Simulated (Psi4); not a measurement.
**Field calculation, with input and output: CH3ClSi**

- system: CH3ClSi, SMILES C[Si]Cl
- method: SOS-MP2/cc-pVTZ, RHF, in an applied electric field (Psi4 1.11)

The geometry comes from this level: PBE0-D4/def2-TZVP.

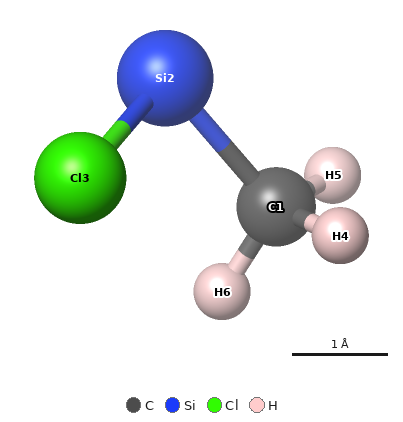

Figure 1. The input geometry (ball-and-stick view, seen at a tilt; atoms are numbered from 1 in the order of the input). Bond lengths as drawn: Cl–Si 2.09 Å, C–H 1.09 to 1.10 Å and C–Si 1.89 Å.

Summary:

| quantity | value |
| --- | --- |
| outcome | converged |
| total energy | −788.539113 hartree |
| SCF energy | −788.106486 hartree |
| MP2 energy | −788.572415 hartree |
| correlation energy | −0.432626 hartree |
| basis functions | 140 |
| HOMO of the SCF reference | −9.11 eV |
| LUMO of the SCF reference | 0.72 eV |
| hardware | 1 thread of AMD EPYC (Zen 3), 64 GiB of memory available, shared host |
| wall time | 25 s |
| peak memory | 0.98 GiB |

Input (ch3clsi.py):
```python
import psi4

psi4.set_memory('1600 MB')
psi4.set_num_threads(1)
psi4.core.set_output_file('output.dat', False)

m = psi4.geometry("""
0 1
C
Si 1 1.887153
Cl 2 2.093091 1 98.25252
H 1 1.096009 2 110.16974 3 -58.83986
H 1 1.092776 4 109.02208 2 122.75802
H 1 1.095982 5 109.02846 4 -116.15598
units angstrom
symmetry c1
no_reorient
no_com
""")

psi4.set_options({
    'reference': 'rhf',
    'scf_type': 'df',
    'freeze_core': True,
    'mp2_type': 'df',
    'perturb_h': True,
    'perturb_with': 'dipole',
    'perturb_dipole': [0.002, 0.0, 0.0],
})

result, w = psi4.energy('sos-mp2/cc-pVTZ', return_wfn=True)
print(f'sos-mp2/cc-pVTZ energy: {result:.10f} Eh')
```

Launched with:
```bash
python ch3clsi.py
```

What the program printed:
```
=> Loading Basis Set <=

    Name: CC-PVTZ
    Role: ORBITAL
    Keyword: BASIS

         ---------------------------------------------------------
                                   SCF
                              RHF Reference
                        1 Threads,   1525 MiB Core
         ---------------------------------------------------------

  ==> Geometry <==

    Molecular point group: c1
    Full point group: C1

    Geometry (in Angstrom), charge = 0, multiplicity = 1:

       Center              X                  Y                   Z               Mass
    ------------   -----------------  -----------------  -----------------  -----------------
         C           -0.000004988736     0.929684107178    -1.643302321945    12.000000000000
         SI          -0.000004988736     0.929684107178     0.243850678055    27.976926534650
         CL          -0.000004988736    -1.141733091928     0.544284899689    34.968852682000
         H            0.880361343477     0.397352049541    -2.021208963327     1.007825032230
         H           -0.001490420488     1.945864215811    -2.045216699003     1.007825032230
         H           -0.878499941259     0.394543715289    -2.021519090060     1.007825032230

  Running in c1 symmetry.

  Rotational constants: A =      0.55321  B =      0.14814  C =      0.11943 [cm^-1]
  Rotational constants: A =  16584.70012  B =   4441.20206  C =   3580.48778 [MHz]
  Nuclear repulsion =  128.153238267900804

  Charge       = 0
  Multiplicity = 1
  Electrons    = 40
  Nalpha       = 20
  Nbeta        = 20

  ==> Algorithm <==

  SCF Algorithm Type is DF.
  DIIS enabled.
  MOM disabled.
  Fractional occupation disabled.
  Guess Type is SAD.
  Energy threshold   = 1.00e-08
  Density threshold  = 1.00e-08
  Integral threshold = 1.00e-12

  ==> Primary Basis <==

  Basis Set: CC-PVTZ
    Blend: CC-PVTZ
    Number of shells: 52
    Number of basis functions: 140
    Number of Cartesian functions: 158
    Spherical Harmonics?: true
    Max angular momentum: 3

   => Loading Basis Set <=

    Name: (CC-PVTZ AUX)
    Role: JKFIT
    Keyword: DF_BASIS_SCF

  ==> Integral Setup <==

  DFHelper Memory: AOs need 0.065 GiB; user supplied 1.118 GiB.
  SCF_SUBTYPE=INCORE selected. In-core MEM_DF algorithm will be used.
  Using in-core AOs.

  ==> MemDFJK: Density-Fitted J/K Matrices <==

    J tasked:                   Yes
    K tasked:                   Yes
    wK tasked:                   No
    Memory [MiB]:              1144
    Algorithm:                 Core
    Schwarz Cutoff:           1E-12
    Mask sparsity (%):       0.3776
    Fitting Condition:        1E-10

   => Auxiliary Basis Set <=

  Basis Set: (CC-PVTZ AUX)
    Blend: CC-PVTZ-JKFIT
    Number of shells: 129
    Number of basis functions: 411
    Number of Cartesian functions: 491
    Spherical Harmonics?: true
    Max angular momentum: 4

  Perturbing V by 0.002000 mu(x).
  Minimum eigenvalue in the overlap matrix is 1.7720916204E-03.
  Reciprocal condition number of the overlap matrix is 2.6267919660E-04.
    Using symmetric orthogonalization.

  ==> Pre-Iterations <==

  SCF Guess: Superposition of Atomic Densities via on-the-fly atomic UHF (no occupation information).

   -------------------------
    Irrep   Nso     Nmo
   -------------------------
     A        140     140
   -------------------------
    Total     140     140
   -------------------------

  ==> Iterations <==

                           Total Energy        Delta E     RMS |[F,P]|

   @DF-RHF iter SAD:  -787.44515914885915   -7.87445e+02   0.00000e+00
   @DF-RHF iter   1:  -788.02415030734619   -5.78991e-01   2.73585e-03 ADIIS/DIIS
   @DF-RHF iter   2:  -788.09112257628283   -6.69723e-02   1.18232e-03 ADIIS/DIIS
   @DF-RHF iter   3:  -788.10532599196222   -1.42034e-02   2.06499e-04 ADIIS/DIIS
   @DF-RHF iter   4:  -788.10641183564883   -1.08584e-03   5.58894e-05 DIIS
   @DF-RHF iter   5:  -788.10648035779548   -6.85221e-05   1.39644e-05 DIIS
   @DF-RHF iter   6:  -788.10648594846805   -5.59067e-06   4.12788e-06 DIIS
   @DF-RHF iter   7:  -788.10648641055695   -4.62089e-07   1.21136e-06 DIIS
   @DF-RHF iter   8:  -788.10648646731170   -5.67547e-08   3.42834e-07 DIIS
   @DF-RHF iter   9:  -788.10648647217215   -4.86045e-09   1.17209e-07 DIIS
   @DF-RHF iter  10:  -788.10648647296978   -7.97627e-10   4.59597e-08 DIIS
   @DF-RHF iter  11:  -788.10648647313599   -1.66210e-10   1.72258e-08 DIIS
   @DF-RHF iter  12:  -788.10648647316066   -2.46700e-11   5.87863e-09 DIIS
  Energy and wave function converged.

  ==> Post-Iterations <==

    Orbital Energies [Eh]
    ---------------------

    Doubly Occupied:

       1A   -104.820877     2A    -68.828325     3A    -11.217141
       4A    -10.547726     5A     -8.013967     6A     -8.013206
       7A     -8.012859     8A     -6.170937     9A     -4.272983
      10A     -4.272612    11A     -4.271130    12A     -1.088688
      13A     -0.956616    14A     -0.638658    15A     -0.575698
      16A     -0.568089    17A     -0.498472    18A     -0.468585
      19A     -0.459309    20A     -0.334826

    Virtual:

      21A      0.026454    22A      0.123630    23A      0.145820
      24A      0.198582    25A      0.206475    26A      0.215396
      27A      0.304874    28A      0.336565    29A      0.347807
      30A      0.349869    31A      0.354294    32A      0.379233
      33A      0.406445    34A      0.410135    35A      0.435060
      36A      0.453161    37A      0.472041    38A      0.531556
      39A      0.544552    40A      0.609912    41A      0.624978
      42A      0.630424    43A      0.641668    44A      0.670524
      45A      0.682917    46A      0.748653    47A      0.790233
      48A      0.800013    49A      0.827709    50A      0.876191
      51A      0.886373    52A      0.961162    53A      1.060579
      54A      1.085834    55A      1.099709    56A      1.130796
      57A      1.143084    58A      1.175527    59A      1.201367
      60A      1.204082    61A      1.227848    62A      1.293118
      63A      1.323991    64A      1.367493    65A      1.414241
      66A      1.423706    67A      1.445109    68A      1.459046
      69A      1.488323    70A      1.517231    71A      1.532282
      72A      1.561566    73A      1.567292    74A      1.656670
      75A      1.704109    76A      1.738836    77A      1.815078
      78A      2.276548    79A      2.282919    80A      2.322265
      81A      2.331840    82A      2.359516    83A      2.388473
      84A      2.419491    85A      2.422133    86A      2.425071
      87A      2.460923    88A      2.471177    89A      2.515428
      90A      2.572576    91A      2.579318    92A      2.609124
      93A      2.631860    94A      2.661854    95A      2.754382
      96A      2.805636    97A      2.849122    98A      2.916423
      99A      3.043046   100A      3.079979   101A      3.105846
     102A      3.113841   103A      3.241699   104A      3.294709
     105A      3.338658   106A      3.362867   107A      3.407399
     108A      3.428189   109A      3.609658   110A      3.642264
     111A      3.707744   112A      3.724323   113A      3.767229
     114A      3.780337   115A      3.832425   116A      3.850678
     117A      4.054570   118A      4.066598   119A      4.158656
     120A      4.223354   121A      4.267335   122A      4.292247
     123A      4.373611   124A      4.394819   125A      4.407399
     126A      4.549938   127A      4.894013   128A      5.002898
     129A      5.035083   130A      5.247409   131A      5.366516
     132A      5.368586   133A      5.408161   134A      5.454231
     135A      5.528952   136A      5.568694   137A      5.622712
     138A      6.214307   139A      6.217818   140A     13.060848

    Final Occupation by Irrep:
              A
    DOCC [    20 ]
    NA   [    20 ]
    NB   [    20 ]

  @DF-RHF Final Energy:  -788.10648647316066

   => Energetics <=

    Nuclear Repulsion Energy =            128.1532382679008037
    One-Electron Energy =               -1344.4580395667198900
    Two-Electron Energy =                 428.1983148256583149
    Total Energy =                       -788.1064864731606576

Computation Completed

Properties will be evaluated at   0.000000,   0.000000,   0.000000 [a0]

Properties computed using the SCF density matrix

 Multipole Moments:

 ------------------------------------------------------------------------------------
     Multipole            Electronic (a.u.)      Nuclear  (a.u.)        Total (a.u.)
 ------------------------------------------------------------------------------------

 L = 1.  Multiply by 2.5417464519 to convert [e a0] to [Debye]
 Dipole X            :         -0.0861654            0.0003522           -0.0858131
 Dipole Y            :         -3.1393056            3.6320150            0.4927094
 Dipole Z            :          5.6057986           -6.2002026           -0.5944039
 Magnitude           :                                                    0.7768156

 ------------------------------------------------------------------------------------

	total time  =          4 seconds =       0.07 minutes
 MINTS: Wrapper to libmints.

   Calculation information:
      Number of threads:                 1
      Number of atoms:                   6
      Number of AO shells:              52
      Number of SO shells:              52
      Number of primitives:            170
      Number of atomic orbitals:       158
      Number of basis functions:       140

      Number of irreps:                  1
      Integral cutoff                 1.00e-12
      Number of functions per irrep: [ 140 ]

 OEINTS: Overlap, kinetic, potential, dipole, and quadrupole integrals
         stored in file 35.

      Computing two-electron integrals...done
      Computed 40034692 non-zero two-electron integrals.
        Stored in file 33.

  Module OCC Options:
  ----------------------------------------------------------------------------
  ACTIVE                        => (empty)
  BASIS_RELATIVISTIC            => (empty)
  BENCH                         => (empty)
  CACHELEVEL                    => (empty)
  CCL_ENERGY                    => (empty)
  CC_MAXITER                    => (empty)
  CC_TYPE                       => (empty)
  CEPA_OS_SCALE                 => (empty)
  CEPA_SOS_SCALE                => (empty)
  CEPA_SS_SCALE                 => (empty)
  CEPA_TYPE                     => (empty)
  CI_TYPE                       => (empty)
  CUBEPROP_BASIS_FUNCTIONS      => (empty)
  CUBEPROP_FILEPATH             => (empty)
  CUBEPROP_ISOCONTOUR_THRESHOLD => (empty)
  CUBEPROP_ORBITALS             => (empty)
  CUBEPROP_TASKS                => (empty)
  CUBIC_BASIS_TOLERANCE         => (empty)
  CUBIC_BLOCK_MAX_POINTS        => (empty)
  CUBIC_GRID_OVERAGE            => (empty)
  CUBIC_GRID_SPACING            => (empty)
  CUTOFF                        => (empty)
  DDX                           => (empty)
  DEBUG                         => (empty)
  DERTYPE                       => (empty)
  DF_BASIS_CC                   => (empty)
  DIE_IF_NOT_CONVERGED          => (empty)
  DIIS_MAX_VECS                 => (empty)
  DIIS_MIN_VECS                 => (empty)
  DKH_ORDER                     => (empty)
  DOCC                          => (empty)
  DO_DIIS                       => (empty)
  DO_LEVEL_SHIFT                => (empty)
  DO_SCS                        => (empty)
  DO_SOS                        => (empty)
  E3_SCALE                      => (empty)
  EA_POLES                      => (empty)
  EKT_EA                        => (empty)
  EKT_IP                        => (empty)
  EP_EA_POLES                   => (empty)
  EP_IP_POLES                   => (empty)
  EP_MAXITER                    => (empty)
  EXTERNAL_POTENTIAL_SYMMETRY   => (empty)
  E_CONVERGENCE                 => 1e-06           !
  FREEZE_CORE                   => 1               !
  FREEZE_CORE_POLICY            => (empty)
  FROZEN_DOCC                   => (empty)
  FROZEN_UOCC                   => (empty)
  INTEGRAL_PACKAGE              => (empty)
  IP_POLES                      => (empty)
  LEVEL_SHIFT                   => (empty)
  LITERAL_CFOUR                 => (empty)
  LS_THC_BASIS_TOLERANCE        => (empty)
  LS_THC_DF                     => (empty)
  LS_THC_PRUNING_SCHEME         => (empty)
  LS_THC_RADIAL_POINTS          => (empty)
  LS_THC_SPHERICAL_POINTS       => (empty)
  LS_THC_S_EPSILON              => (empty)
  LS_THC_WEIGHTS_TOLERANCE      => (empty)
  MAT_NUM_COLUMN_PRINT          => (empty)
  MAX_MOGRAD_CONVERGENCE        => (empty)
  MAX_RADIAL_MOMENT             => (empty)
  MBIS_D_CONVERGENCE            => (empty)
  MBIS_MAXITER                  => (empty)
  MBIS_PRUNING_SCHEME           => (empty)
  MBIS_RADIAL_POINTS            => (empty)
  MBIS_SPHERICAL_POINTS         => (empty)
  MOGRAD_DAMPING                => (empty)
  MOLDEN_WITH_VIRTUAL           => (empty)
  MO_MAXITER                    => (empty)
  MO_READ                       => (empty)
  MO_STEP_MAX                   => (empty)
  MO_WRITE                      => (empty)
  MP2_OS_SCALE                  => (empty)
  MP2_SOS_SCALE                 => (empty)
  MP2_SOS_SCALE2                => (empty)
  MP2_SS_SCALE                  => (empty)
  MP2_TYPE                      => DF              !
  MP_TYPE                       => (empty)
  NAT_ORBS                      => (empty)
  NUM_FROZEN_DOCC               => (empty)
  NUM_FROZEN_UOCC               => (empty)
  NUM_GPUS                      => (empty)
  OCC_ORBS_PRINT                => (empty)
  OEPROP                        => (empty)
  OPT_METHOD                    => (empty)
  ORBITAL_OPTIMIZER_PACKAGE     => (empty)
  ORB_OPT                       => FALSE           !
  ORB_RESP_SOLVER               => (empty)
  ORTH_TYPE                     => (empty)
  OS_SCALE                      => (empty)
  PARENT_SYMMETRY               => (empty)
  PCG_BETA_TYPE                 => (empty)
  PCG_CONVERGENCE               => (empty)
  PCG_MAXITER                   => (empty)
  PCM                           => (empty)
  PE                            => (empty)
  PRINT                         => (empty)
  PRINT_NOONS                   => (empty)
  PROPERTIES                    => (empty)
  PROPERTIES_ORIGIN             => (empty)
  PUREAM                        => (empty)
  QC_MODULE                     => (empty)
  RAS1                          => (empty)
  RAS2                          => (empty)
  RAS3                          => (empty)
  RAS4                          => (empty)
  RELATIVISTIC                  => (empty)
  RELAXED                       => (empty)
  REMP_A                        => (empty)
  RESTRICTED_DOCC               => (empty)
  RESTRICTED_UOCC               => (empty)
  RMS_MOGRAD_CONVERGENCE        => (empty)
  R_CONVERGENCE                 => (empty)
  SCF_TYPE                      => DF              !
  SCREENING                     => (empty)
  SCS_TYPE                      => (empty)
  SOCC                          => (empty)
  SOS_TYPE                      => (empty)
  SPIN_SCALE_TYPE               => SOS             !
  SS_SCALE                      => (empty)
  SYMMETRIZE                    => (empty)
  TPDM_ABCD_TYPE                => (empty)
  WFN                           => (empty)
  WFN_TYPE                      => OMP2            !
  WRITER_FILE_LABEL             => (empty)
  ZORA_BASIS_TOLERANCE          => (empty)
  ZORA_NR_DEBUG                 => (empty)
  ZORA_PRUNING_SCHEME           => (empty)
  ZORA_RADIAL_POINTS            => (empty)
  ZORA_SPHERICAL_POINTS         => (empty)

 ==============================================================================
 ==============================================================================
 ==============================================================================

                             MP2

 ==============================================================================
 ==============================================================================
 ==============================================================================

	MO spaces per irreps...

	IRREP   FC    OCC   VIR  FV
	==============================
	   A    11     9   120    0
	==============================

	Memory is   1600 MB
	Cost of iabc is    256 MB
	Cost of abcd is   1576 MB
	Switching to the incore algorithm for iabc..
	Switching to the incore algorithm for abcd..

	Computing MP2 energy using SCF MOs (Canonical MP2)...
	==============================================================================
	Nuclear Repulsion Energy (a.u.)    :   128.15323826790080
	SCF Energy (a.u.)                  :  -788.10648647316066
	REF Energy (a.u.)                  :  -788.10648647316066
	Alpha-Alpha Contribution (a.u.)    :    -0.05270310407051
	Alpha-Beta Contribution (a.u.)     :    -0.36052207453219
	Beta-Beta Contribution (a.u.)      :    -0.05270310407051
	Scaled_SS Correlation Energy (a.u.):    -0.03513540271367
	Scaled_OS Correlation Energy (a.u.):    -0.43262648943862
	SCS-MP2 Total Energy (a.u.)        :  -788.57424836531288
	SOS-MP2 Total Energy (a.u.)        :  -788.53911296259923
	SCSN-MP2 Total Energy (a.u.)       :  -788.29200139948875
	SCS-MP2-VDW Total Energy (a.u.)    :  -788.62065783263245
	SOS-PI-MP2 Total Energy (a.u.)     :  -788.61121737750568
	MP2 Correlation Energy (a.u.)      :    -0.46592828267321
	MP2 Total Energy (a.u.)            :  -788.57241475583385
	==============================================================================

	total time  =          7 seconds =       0.12 minutes
```

Standard output:
```
sos-mp2/cc-pVTZ energy: -788.5391129626 Eh
```

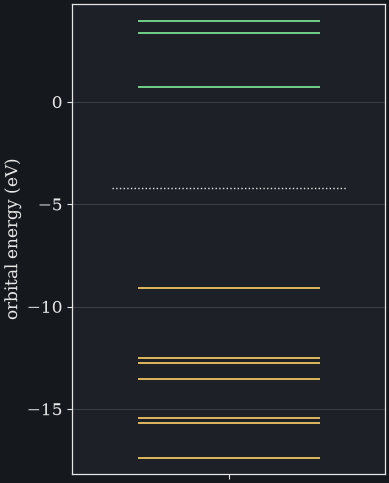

Figure 2. Orbital energies near the frontier (SCF reference); the dotted line parts filled from empty levels, and levels within 0.02 eV of each other stand side by side. Highest filled −9.11 eV, lowest empty 0.72 eV, 9.83 eV apart.
